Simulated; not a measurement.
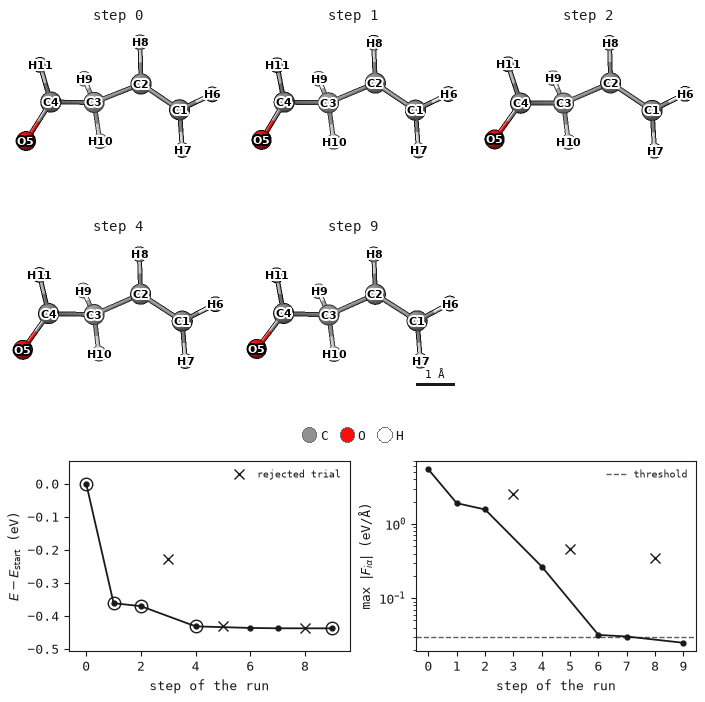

Frames of a relaxation of C$_{4}$H$_{6}$O (coarse preliminary run), marked on the history of the run. Style: ball-and-stick. Shown at a tilt.

The start comes from a force field.

All numbers below come from RKS PBE-D4/def2-SVP.

Input file:
```yaml
crystal:
  periodic: [false, false, false]
  atoms:
    - {symbol: C, position_ang: [-1.776500, -0.338100, -0.091300]}
    - {symbol: C, position_ang: [-0.581600, -0.610500, 0.213600]}
    - {symbol: C, position_ang: [0.646000, -0.092600, -0.470500]}
    - {symbol: C, position_ang: [1.413900, 0.830900, 0.423200]}
    - {symbol: O, position_ang: [1.656500, 2.051500, 0.151500]}
    - {symbol: H, position_ang: [-2.620000, -0.738000, 0.443000]}
    - {symbol: H, position_ang: [-2.039900, 0.336100, -0.920500]}
    - {symbol: H, position_ang: [-0.353500, -1.321100, 1.073400]}
    - {symbol: H, position_ang: [1.301800, -0.904800, -0.743400]}
    - {symbol: H, position_ang: [0.371700, 0.432700, -1.422300]}
    - {symbol: H, position_ang: [1.806800, 0.381000, 1.351400]}
basis:
  gaussian: {orbitals: def2-SVP}
hamiltonian: {xc: pbe, dispersion: d4}
relax: {f_tol: 0.03, max_steps: 200}
```

Command:
```bash
dft run in.yaml --threads 4 --pin off --events-out ev --progress --plain --max-ram 10444MiB
```

### Describe the path.

The atom that moves furthest after the best rigid fit is O5 (0.17 Å). Largest moves by element: O 0.17 Å, H 0.10 Å, C 0.07 Å. Some distances before and after: C1–C2 1.263 → 1.344 Å, C4–O5 1.274 → 1.212 Å, C3–H9 1.079 → 1.116 Å, C2–H8 1.139 → 1.106 Å. Among the angles between lasting bonds that change: C3–C2–H8 113.4° → 116.2°, H6–C1–H7 114.5° → 117.2°. The energy falls by 0.437 eV in 6 accepted moves (9 points after the start). Largest force component: 5.4 eV/Å at the start, 0.025 eV/Å at the end. The line search rejected the trial steps at points 3, 5, 8 of the run, counted from 0. From step 0 to 1: H11 moves most (0.10 Å), energy −0.361 eV. From step 1 to 2: H11 moves most (0.12 Å), energy −0.009 eV. From step 2 to 4: C4 moves most (0.06 Å), energy −0.061 eV. From step 4 to 9: H11 moves most (0.07 Å), energy −0.006 eV.

Time and hardware: a run of the calculation behind this (11 atoms in its input) took 3.6 s of wall time on 4 threads of AMD EPYC 9R45. The host was shared, so the time is rough. The program was a development build.
